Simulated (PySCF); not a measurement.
ThH10O7: single-point calculation

The run: single-point calculation of ThH10O7 (Th(O)2(H2O)5). Method and program: RKS BP86, Th Stuttgart RSC 1997 with ECP60, O def2-SVP, H def2-SVP; non-relativistic Hamiltonian with a scalar-relativistic core potential; density fitting (PySCF 2.14.0).

It belongs to a series of runs on one base structure; here: finer grid at the relaxed geometry.

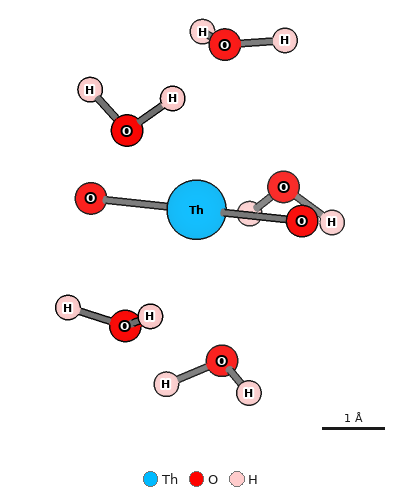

The input geometry (ball-and-stick view, seen at an oblique angle). Sticks mark near contacts. Bond lengths as drawn: H–O 0.98 Å and O–Th 1.99 Å.

Input:
```python
mol = gto.M(atom='''
Th     0.00000    -0.00000    -0.00000
O      0.00000    -0.00000     1.99038
O     -0.00000     0.00000    -1.99038
O      2.71281    -0.21774    -0.00000
H      2.99390     0.30452     0.77761
H      2.99390     0.30452    -0.77761
O      1.04539     2.51275     0.00000
H      0.63555     2.94147     0.77761
H      0.63555     2.94147    -0.77761
O     -2.06673     1.77071     0.00000
H     -2.60111     1.51341     0.77761
H     -2.60111     1.51341    -0.77761
O     -2.32270    -1.41839    -0.00000
H     -2.24312    -2.00614     0.77761
H     -2.24312    -2.00614    -0.77761
O      0.63122    -2.64732    -0.00000
H      1.21479    -2.75327     0.77761
H      1.21479    -2.75327    -0.77761''',
    basis={'Th': 'Stuttgart RSC 1997', 'O': 'def2-SVP', 'H': 'def2-SVP'},
    ecp={'Th': 'Stuttgart RSC 1997'},
    charge=0, spin=0)
mf = dft.RKS(mol, xc='B88,P86')
mf.grids.atom_grid = (75, 302)  # f atoms: at least (60, 302), unpruned
mf = mf.density_fit()  # Th AutoAux, O def2-universal-JKFIT, H def2-universal-JKFIT
mf.conv_tol = 1e-09; mf.max_cycle = 55
mf.kernel(dm0)
```

The script is an equivalent of the set-up of the self-consistent field. The run itself was carried out by a driver, which started from the orbitals of the step before it where there was one and computed the further properties.

Machine: 4 threads of Arm Neoverse V1, 24 GiB of memory available, shared host.

Launched with:
```bash
OMP_NUM_THREADS=4 python <driver script>
```

The program's output:
```
init E= -940.253853180606
  HOMO = -0.100745488690396  LUMO = -0.0480936667195415  gap/eV = 1.43273
cycle= 1 E= -940.253853215772  delta_E= -3.52e-08  |g|= 0.000174  |ddm|= 0.02
  HOMO = -0.10075632623105  LUMO = -0.0480902917348445  gap/eV = 1.43312
cycle= 2 E= -940.253853167983  delta_E= 4.78e-08  |g|= 0.000508  |ddm|= 0.00261
  HOMO = -0.100744511929204  LUMO = -0.0480915777176456  gap/eV = 1.43276
cycle= 3 E= -940.25385321928  delta_E= -5.13e-08  |g|= 8.29e-05  |ddm|= 0.000381
  HOMO = -0.100745984376783  LUMO = -0.0480921193166246  gap/eV = 1.43278
cycle= 4 E= -940.253853220062  delta_E= -7.82e-10  |g|= 3.68e-05  |ddm|= 0.000498
  HOMO = -0.100745971108495  LUMO = -0.0480920591425367  gap/eV = 1.43279
cycle= 5 E= -940.253853220272  delta_E= -2.1e-10  |g|= 1.49e-05  |ddm|= 3.69e-05
  HOMO = -0.100747167331207  LUMO = -0.0480919075277768  gap/eV = 1.43282
Extra cycle  E= -940.253853219687  delta_E= 5.85e-10  |g|= 5.59e-05  |ddm|= 4.92e-05
converged SCF energy = -940.253853219687
```

Key numbers:

| quantity | value |
| --- | --- |
| outcome | converged |
| total energy | −940.253853 hartree |
| HOMO | −2.74 eV |
| LUMO | −1.31 eV |
| largest force (length of the vector) | 0.009 eV/Å |
| dipole moment | 0.00 D |
| wall time | 20 s (CPU time 79 s) |
| peak memory | 4.9 GiB |
